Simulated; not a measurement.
Geometry relaxation of Rh

- system: Rh (1 atom in the cell)
- method: DFT, PBE, PAW with the program's default frozen-core files, scalar-relativistic, no spin polarisation

The structure was built on a prototype by a generator; it need not be a known phase. It belongs to a series of runs on one base structure; here: bulk cell relaxed.

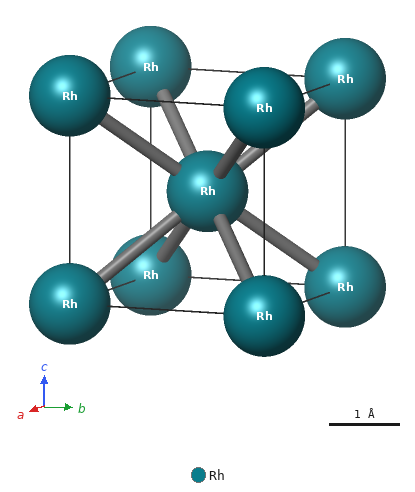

Figure 1. The input geometry (ball-and-stick view of the cell 2 times as large as that of the calculation, set on its symmetry axes, seen slightly off an axis). An atom can appear more than once, as a periodic image.

### Input file
```yaml
crystal:
  lattice:
    - [-1.5200998318, 1.5200998318, 1.5200998318]
    - [1.5200998318, -1.5200998318, 1.5200998318]
    - [1.5200998318, 1.5200998318, -1.5200998318]
  atoms:
    - { symbol: Rh, position: [0.0, 0.0, 0.0] }
kpoints:
  mp_grid: { grid: [20, 20, 20] }
scf:
  occupations: { method: fermi_dirac, width: 0.05 }
hamiltonian:
  xc: pbe
  pseudopotentials: { kind: paw }
output:
  forces: true
  stress: true
relax:
  f_tol: 0.005
  max_steps: 40
  cell: {}
```

Machine: 1 thread of Intel Xeon (Sapphire Rapids), 192 GiB of memory available, shared host.

Run as:
```bash
dft run input.yaml --threads 1 --pin off --max-ram 3584MiB --backend cpu --events-out ev --progress --plain --runs-dir out
```

### The program's output
```
Engine: dft, x86_64-unknown-linux-gnu
Pseudopotentials: kind: paw
Pseudopotential: Rh, paw, valence charge 17, recommended cutoff 420 eV (normal), Rh.paw
Functional definition: PBE
  parameter kappa = 0.804
  parameter beta = 0.06672455060314922
  exchange = pbe_x(kappa = kappa, mu = beta*pi^2/3)
  correlation = pbe_c(beta = beta)
Crystal: 1 atoms, lattice volume = 14.050 Å³
Basis set: ecut = 420 eV, 249 PW (Γ), exchange–correlation on 36×36×36 points (8 copies of the dense FFT grid, shifted against one another)
Bands: 13, of which v1, the nominal top of the filled ones, is band 9 counted from 1 (8 counted from 0)
Symmetry: 48 space group operations
Space group: Im-3m (ITA 229), of the structure as read, at distance tolerance 2.4e-5 Å
k-points: 256 of 8000
Non-local potential: Rh, projectors of the file, l = 0: 3, l = 1: 2, l = 2: 2, l = 3: 1
PAW form: soft (Blöchl's): semilocal exchange-correlation on the pseudo side does not see the compensation charge
PAW one-centre angular grid: Rh, 590 points (default); XC on 64 Gauss nodes
Initial density: superposition of atomic densities (neutral atoms: chi_scale 0, normalization atom), corrected by the library's trained network
Initial wavefunctions: pseudopotential atomic-orbital guess
Functional: x = pbe(κ = 0.804, μ = 0.2195149727645171), c = pbe(β = 0.06672455060314922)
SCF iter   1: F=—  HF=-6402.536943 eV  |F-HF|=—  |Δ(HF+E_count)|=         —  Δρ=3.13e-3  dr2=3.93e-4  ethr=1.77e-3  ⟨swp⟩=5.0  Hψ=18286  notcnv=0
preconditioner: auto → none  [metal: Δε(μ)=0.014 eV  Ē_g=13.695 eV  σ=0.050 eV  W_gap=0.07  n_scr=0 (ndim 8)  ℏωp=29.7 eV  f_vac=0.000  D(μ)=2.49/eV (n_scr^D=42)]
SCF iter   2: F=—  HF=-6402.537241 eV  |F-HF|=—  |Δ(HF+E_count)|=   2.98e-4  Δρ=1.63e-3  dr2=8.92e-5  ethr=2.31e-6  ⟨swp⟩=2.7  Hψ=7490  notcnv=0
SCF iter   3: F=—  HF=-6402.537305 eV  |F-HF|=—  |Δ(HF+E_count)|=   6.32e-5  Δρ=8.12e-4  dr2=1.87e-5  ethr=5.25e-7  ⟨swp⟩=2.2  Hψ=4664  notcnv=0
SCF iter   4: F=—  HF=-6402.537335 eV  |F-HF|=—  |Δ(HF+E_count)|=   3.02e-5  Δρ=5.79e-5  dr2=2.20e-7  ethr=1.10e-7  ⟨swp⟩=2.1  Hψ=4593  notcnv=0
iter 5 did not close the SCF: its close was put off for the readings that it lacked (scf_convergence_deferred on its scf_iter line)
SCF iter   5: F=-6402.537335 eV  HF=-6402.537335 eV  |F-HF|=6.26e-9  |Δ(HF+E_count)|=   6.91e-8  Δρ=1.53e-5  dr2=9.06e-9  ethr=1.30e-9  ⟨swp⟩=2.1  Hψ=5216  notcnv=0
SCF iter   6: F=-6402.537335 eV  HF=-6402.537335 eV  |F-HF|=3.66e-10  |Δ(HF+E_count)|=   4.36e-9  Δρ=2.24e-6  dr2=5.70e-10  ethr=5.33e-11  ⟨swp⟩=1.5  Hψ=10057  notcnv=0
SCF 1 converged in 6 iterations: F = -6402.537335 eV  dr2 = 5.70e-10
  greatest PAW one-centre occupation: 1.000 electrons in one spin orbital (limit 2), on the Rh atom at site 0 (counted from 0), in its partial waves of l = 0
relax step   1: F+E_penalty+E_count = -6402.53733461 eV  Δ(F+E_penalty+E_count) = +0.000e0 eV  max|allowed force component| = 0.000e0 eV/Å  Δτ_max = 0.0000 Å  P = +7.387 GPa  Ω = 14.050 Å³  (6 SCF iters, dr2 threshold 1.00e-7 eV, accepted)
Crystal: 1 atoms, lattice volume = 14.796 Å³
Basis set: ecut = 420 eV, 321 PW (Γ), exchange–correlation on 36×36×36 points (8 copies of the dense FFT grid, shifted against one another)
Initial density: handed on by an earlier stage of this run
Initial wavefunctions: those handed on with the density
iter 1 solved again at ethr=1.46e-5 eV; its pass at ethr=3.10e-3 eV (dr2=2.49e-3 eV) is discarded
SCF iter   1: F=—  HF=-6402.541699 eV  |F-HF|=—  |Δ(HF+E_count)|=         —  Δρ=4.40e-3  dr2=2.78e-3  ethr=1.46e-5  ⟨swp⟩=1.1  Hψ=23545  notcnv=0
preconditioner: auto → none  [metal: Δε(μ)=0.006 eV  Ē_g=13.173 eV  σ=0.050 eV  W_gap=0.03  n_scr=0 (ndim 8)  ℏωp=29.0 eV  f_vac=0.000  D(μ)=2.65/eV (n_scr^D=42)]
SCF iter   2: F=—  HF=-6402.541150 eV  |F-HF|=—  |Δ(HF+E_count)|=   5.49e-4  Δρ=2.33e-3  dr2=3.76e-4  ethr=1.46e-5  ⟨swp⟩=2.2  Hψ=5006  notcnv=0
SCF iter   3: F=—  HF=-6402.541074 eV  |F-HF|=—  |Δ(HF+E_count)|=   7.68e-5  Δρ=9.13e-4  dr2=4.40e-5  ethr=2.21e-6  ⟨swp⟩=2.6  Hψ=5059  notcnv=0
SCF iter   4: F=—  HF=-6402.541080 eV  |F-HF|=—  |Δ(HF+E_count)|=   5.92e-6  Δρ=8.41e-5  dr2=2.71e-7  ethr=2.59e-7  ⟨swp⟩=1.0  Hψ=3328  notcnv=0
SCF iter   5: F=-6402.541080 eV  HF=-6402.541080 eV  |F-HF|=1.07e-10  |Δ(HF+E_count)|=   3.31e-7  Δρ=1.02e-5  dr2=2.59e-9  ethr=5.88e-10  ⟨swp⟩=4.0  Hψ=10773  notcnv=0
SCF 2 converged in 5 iterations: F = -6402.541080 eV  dr2 = 2.59e-9
relax step   2: F+E_penalty+E_count = -6402.54107992 eV  Δ(F+E_penalty+E_count) = -3.745e-3 eV  max|allowed force component| = 0.000e0 eV/Å  Δτ_max = 0.0000 Å  P = -4.920 GPa  Ω = 14.796 Å³  energy of the carried Pulay correction = -4.975e-4 eV  (5 SCF iters, dr2 threshold 1.00e-7 eV, accepted)
Crystal: 1 atoms, lattice volume = 14.489 Å³
iter 1 solved again at ethr=3.15e-6 eV; its pass at ethr=3.10e-3 eV (dr2=5.35e-4 eV) is discarded
SCF iter   1: F=—  HF=-6402.546509 eV  |F-HF|=—  |Δ(HF+E_count)|=         —  Δρ=1.83e-3  dr2=4.70e-4  ethr=3.15e-6  ⟨swp⟩=1.1  Hψ=22767  notcnv=0
preconditioner: auto → none  [metal: Δε(μ)=0.013 eV  Ē_g=13.361 eV  σ=0.050 eV  W_gap=0.06  n_scr=0 (ndim 8)  ℏωp=29.3 eV  f_vac=0.000  D(μ)=2.59/eV (n_scr^D=42)]
SCF iter   2: F=—  HF=-6402.546412 eV  |F-HF|=—  |Δ(HF+E_count)|=   9.73e-5  Δρ=9.40e-4  dr2=5.94e-5  ethr=2.76e-6  ⟨swp⟩=2.2  Hψ=4727  notcnv=0
SCF iter   3: F=—  HF=-6402.546399 eV  |F-HF|=—  |Δ(HF+E_count)|=   1.34e-5  Δρ=3.67e-4  dr2=6.80e-6  ethr=3.49e-7  ⟨swp⟩=2.6  Hψ=5036  notcnv=0
SCF iter   4: F=-6402.546400 eV  HF=-6402.546400 eV  |F-HF|=3.03e-8  |Δ(HF+E_count)|=   1.15e-6  Δρ=3.23e-5  dr2=3.48e-8  ethr=5.88e-10  ⟨swp⟩=3.3  Hψ=12197  notcnv=0
SCF 3 converged in 4 iterations: F = -6402.546400 eV  dr2 = 3.48e-8
relax step   3: F+E_penalty+E_count = -6402.54640002 eV  Δ(F+E_penalty+E_count) = -5.320e-3 eV  max|allowed force component| = 0.000e0 eV/Å  Δτ_max = 0.0000 Å  P = -0.310 GPa  Ω = 14.489 Å³  energy of the carried Pulay correction = -2.955e-4 eV  (4 SCF iters, dr2 threshold 1.00e-7 eV, accepted)
Crystal: 1 atoms, lattice volume = 14.469 Å³
iter 1 solved again at ethr=1.11e-8 eV; its pass at ethr=3.10e-3 eV (dr2=1.89e-6 eV) is discarded
SCF iter   1: F=—  HF=-6402.546432 eV  |F-HF|=—  |Δ(HF+E_count)|=         —  Δρ=1.30e-4  dr2=1.99e-6  ethr=1.11e-8  ⟨swp⟩=2.0  Hψ=21985  notcnv=0
preconditioner: auto → none  [metal: Δε(μ)=0.006 eV  Ē_g=13.392 eV  σ=0.050 eV  W_gap=0.03  n_scr=0 (ndim 8)  ℏωp=29.3 eV  f_vac=0.000  D(μ)=2.58/eV (n_scr^D=42)]
SCF iter   2: F=—  HF=-6402.546432 eV  |F-HF|=—  |Δ(HF+E_count)|=   5.17e-9  Δρ=7.11e-5  dr2=2.84e-7  ethr=1.11e-8  ⟨swp⟩=2.1  Hψ=4545  notcnv=0
SCF iter   3: F=-6402.546432 eV  HF=-6402.546432 eV  |F-HF|=1.59e-8  |Δ(HF+E_count)|=   2.58e-8  Δρ=3.05e-5  dr2=4.51e-8  ethr=5.88e-10  ⟨swp⟩=4.0  Hψ=10280  notcnv=0
SCF 4 converged in 3 iterations: F = -6402.546432 eV  dr2 = 4.51e-8
relax step   4: F+E_penalty+E_count = -6402.54643183 eV  Δ(F+E_penalty+E_count) = -3.181e-5 eV  max|allowed force component| = 0.000e0 eV/Å  Δτ_max = 0.0000 Å  P = +0.004 GPa  Ω = 14.469 Å³  energy of the carried Pulay correction = -2.825e-4 eV  (3 SCF iters, dr2 threshold 1.00e-7 eV, accepted)
Initial wavefunctions: pseudopotential atomic-orbital guess (no wavefunctions were taken with the density)
iter 1 solved again at ethr=1.38e-8 eV; its pass at ethr=3.10e-3 eV (dr2=2.35e-6 eV) is discarded
SCF iter   1: F=—  HF=-6402.546612 eV  |F-HF|=—  |Δ(HF+E_count)|=         —  Δρ=5.24e-4  dr2=9.79e-7  ethr=1.38e-8  ⟨swp⟩=3.1  Hψ=27570  notcnv=0
SCF iter   2: F=—  HF=-6402.546676 eV  |F-HF|=—  |Δ(HF+E_count)|=   6.35e-5  Δρ=2.62e-4  dr2=2.39e-7  ethr=5.76e-9  ⟨swp⟩=1.0  Hψ=3328  notcnv=0
SCF iter   3: F=—  HF=-6402.546696 eV  |F-HF|=—  |Δ(HF+E_count)|=   2.06e-5  Δρ=2.87e-5  dr2=6.98e-8  ethr=1.41e-9  ⟨swp⟩=2.4  Hψ=4445  notcnv=0
SCF iter   4: F=—  HF=-6402.546696 eV  |F-HF|=—  |Δ(HF+E_count)|=   7.39e-8  Δρ=2.18e-6  dr2=1.97e-10  ethr=4.10e-10  ⟨swp⟩=2.3  Hψ=4890  notcnv=0
SCF iter   5: F=-6402.546696 eV  HF=-6402.546696 eV  |F-HF|=2.73e-12  |Δ(HF+E_count)|=  4.73e-11  Δρ=2.92e-7  dr2=3.57e-12  ethr=1.00e-12  ⟨swp⟩=3.8  Hψ=14412  notcnv=0
SCF 5 converged in 5 iterations: F = -6402.546696 eV  dr2 = 3.57e-12
relax step   5: F+E_penalty+E_count = -6402.54669618 eV  Δ(F+E_penalty+E_count) = -2.643e-4 eV  max|allowed force component| = 0.000e0 eV/Å  Δτ_max = 0.0000 Å  P = -0.009 GPa  Ω = 14.469 Å³  stress off target by 9.28e-3 GPa  SCF on the basis re-selected at this cell (its energy is not comparable with the rows above)  (5 SCF iters)
```

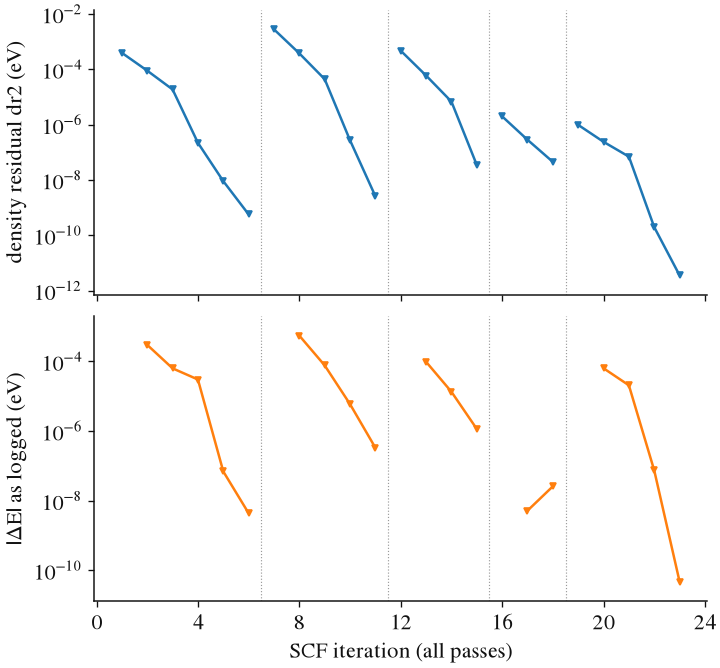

Figure 2. Convergence of the self-consistent field: density residual dr2 and size of the energy change against the SCF iteration. The dotted lines part the SCF passes of the relaxation: geometry steps, rejected trials and re-solves on a re-selected basis. The 5 passes take 3 to 6 iterations each, 23 in all.

```
basis re-selected at this cell: Δ(F+E_penalty+E_count) = -2.643e-4 eV, ΔP = -0.013 GPa vs the last step (what re-selecting the basis moved, of the pressure what is left beyond the Pulay correction that the steps carried, after the strain that the cell walked since its last selection, with what the two solves' SCF thresholds leave and, on support functions, any second-order correction that the steps lacked; it is no measure of the basis error at this ecutwfc). This SCF's stress stands 9.28e-3 GPa from its target on what of the cell is left free (relax.cell.stress_tol is 5.00e-2 GPa) and its largest allowed force component is 0.00e0 eV/Å (relax.f_tol is 5.00e-3 eV/Å): within both
SCF converged after 5 iterations
Free energy (F): -6402.546696 eV
Harris-Foulkes:  -6402.546696 eV  (|F-HF|=2.73e-12)
Internal energy: -6402.525856 eV  (E = F + TS)
E sigma→0 (E₀):  -6402.536276 eV
Entropy (-TS):   -0.020840 eV (-20.840 meV/atom)
Fermi energy:    20.801242 eV
--- Per-component energies (eV) ---
  E_band       = -104.069256
  E_kinetic    = 572.936919
  E_local      = -1628.960765  (includes V_loc(G=0)·N_el)
  E_nonlocal   = 355.819874
  E_hartree    = 572.901771
  E_xc         = -221.369560
  E_vxc        = -277.838869  (∫ρ·V_xc dr)
  E_paw        = -3587.399066  (= ΣΔE_a)
  E_vpaw       = -271.830848  (= ΣTr[D̂ρ^β])
  E_aug_tail   = 0.000870  (compensation charges beyond the density's cutoff)
  E_ewald      = -2466.455899
  E_smearing   = -0.020840  (= −TS)
  E_closure    = 0.000000  (closes the sum)
  Σ components = -6402.546696   (vs F -6402.546696, Δ=0.00e0)
--- Forces (eV/Å), atoms counted from 1 ---
  atom   1  Rh     0.00000000    -0.00000000    -0.00000000
  max |Σ_I F_I| component: 2.34e-31 eV/Å
--- Stress (GPa, compression-positive) ---
       -0.009283       0.000000      -0.000000
        0.000000      -0.009283       0.000000
        0.000000       0.000000      -0.009283
  P = ⅓ Tr σ = -0.0093 GPa (-0.093 kbar)
--- Relaxed structure (4 steps of the walk, 4 accepted, 1 SCFs on fresh bases) ---
  F+E_penalty+E_count = -6402.54669618 eV   max|allowed force component| = 0.000e0 eV/Å   (the final SCF, on the basis selected at the relaxed cell)
  cell:  # Å, volume = 14.4690 Å³
    - [-1.5350630296040806, 1.5350630296040806, 1.5350630296040806]
    - [1.5350630296040806, -1.5350630296040806, 1.5350630296040806]
    - [1.5350630296040806, 1.5350630296040806, -1.5350630296040806]
  atoms:
    - { symbol: Rh, position: [0.0, 0.0, 0.0] }
```

### Trajectory as extended XYZ (Å, eV, eV/Å), 5 frames, from step=1 to step=5
```
1
Lattice="-1.5201 1.5201 1.5201 1.5201 -1.5201 1.5201 1.5201 1.5201 -1.5201" Properties=species:S:1:pos:R:3:forces:R:3 step=1 energy=-6402.53733 pressure_GPa=7.39
Rh    0.0000    0.0000    0.0000    0.0000   0.0000   0.0000
1
Lattice="-1.5466 1.5466 1.5466 1.5466 -1.5466 1.5466 1.5466 1.5466 -1.5466" Properties=species:S:1:pos:R:3:forces:R:3 step=2 energy=-6402.54108 pressure_GPa=-4.92
Rh    0.0000    0.0000    0.0000    0.0000   0.0000   0.0000
1
Lattice="-1.5358 1.5358 1.5358 1.5358 -1.5358 1.5358 1.5358 1.5358 -1.5358" Properties=species:S:1:pos:R:3:forces:R:3 step=3 energy=-6402.54640 pressure_GPa=-0.31
Rh    0.0000    0.0000    0.0000    0.0000   0.0000   0.0000
1
Lattice="-1.5351 1.5351 1.5351 1.5351 -1.5351 1.5351 1.5351 1.5351 -1.5351" Properties=species:S:1:pos:R:3:forces:R:3 step=4 energy=-6402.54643 pressure_GPa=0.00
Rh    0.0000    0.0000    0.0000    0.0000   0.0000   0.0000
1
Lattice="-1.5351 1.5351 1.5351 1.5351 -1.5351 1.5351 1.5351 1.5351 -1.5351" Properties=species:S:1:pos:R:3:forces:R:3 step=5 energy=-6402.54670 pressure_GPa=-0.01
Rh    0.0000    0.0000    0.0000    0.0000   0.0000   0.0000
```

### Summary

| quantity | value |
| --- | --- |
| outcome | converged |
| space group (tolerance 0.01 Å) | Im-3m (229) |
| electrons treated | 17 |
| free energy | −6402.5467 eV |
| Fermi energy | 20.801 eV |
| pressure | −0.01 GPa |
| final volume | 14.47 Å³ |
| largest force (length of the vector) at the end | under 0.001 eV/Å |
| final cell | a = 2.659 Å, b = 2.659 Å, c = 2.659 Å, α = 109.47°, β = 109.47°, γ = 109.47° |
| wall time | 10 s |
| peak memory | 0.38 GiB |
